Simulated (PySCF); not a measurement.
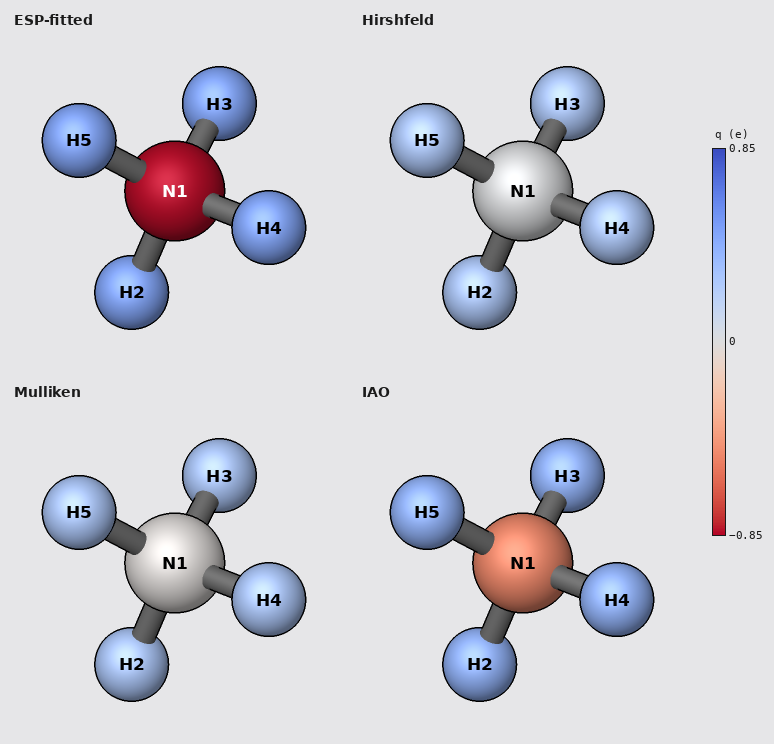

Atomic charges of one calculation by 4 schemes, on one colour scale. State: charge +1, singlet. Computed geometry: PBE0-D3(BJ)/def2-TZVP optimisation. No frequency run is at hand to confirm it as a minimum. Method: PBE0/pcSseg-2 (PySCF 2.14.0).

Question. Which scheme gives the most polar picture (largest mean size of the charges)?

Answer. The ESP-fitted charges are the largest in size here, and the Hirshfeld charges the smallest.

List the charges (e), one line for each set of equivalent atoms.

```csv
atom,ESP-fitted,Hirshfeld,Mulliken,IAO
N1,−0.83,0.01,−0.02,−0.49
"H2, H3, H4…",0.46,0.25,0.25,0.37
```

Cost: the PBE0/pcSseg-2 NMR shielding run behind this (5 atoms in its input) took 3.2 s (wall time) on one thread of Arm Neoverse N1, with a peak memory of 0.34 GiB. The host was shared with other jobs, which can slow a run.
